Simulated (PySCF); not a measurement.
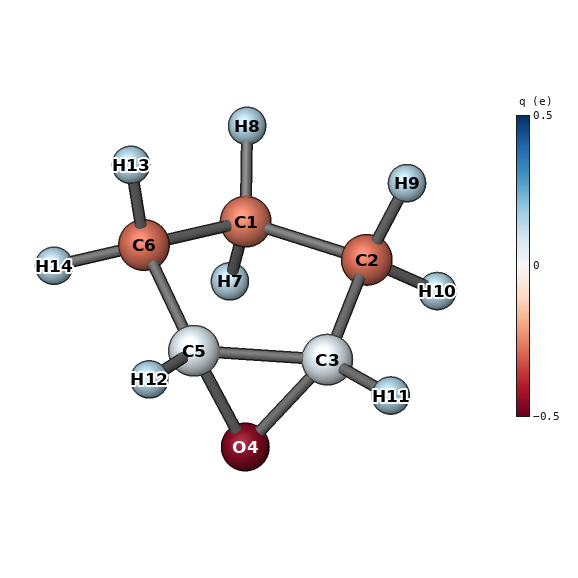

Atoms are coloured by their IAO charges. Computed geometry: PBE0-D3(BJ)/def2-SVP optimisation. No frequency run is at hand to confirm it as a minimum. Level of theory: PBE0/pcSseg-1 in acetone (IEF-PCM) (PySCF 2.14.0).

> Which atom carries the highest charge (most positive or least negative)?

H11, H12 (0.15 e).

> And the lowest?

O4 (−0.45 e).

List the IAO charges.

```csv
atom,value (e)
C1,−0.26
C2,−0.28
C3,0.05
O4,−0.45
C5,0.05
C6,−0.28
H7,0.14
H8,0.14
H9,0.14
H10,0.14
H11,0.15
H12,0.15
H13,0.14
H14,0.14
```

Timing: the PBE0/pcSseg-1 NMR shielding run behind this (14 atoms in its input) needed 38 s on one thread (processor not recorded).
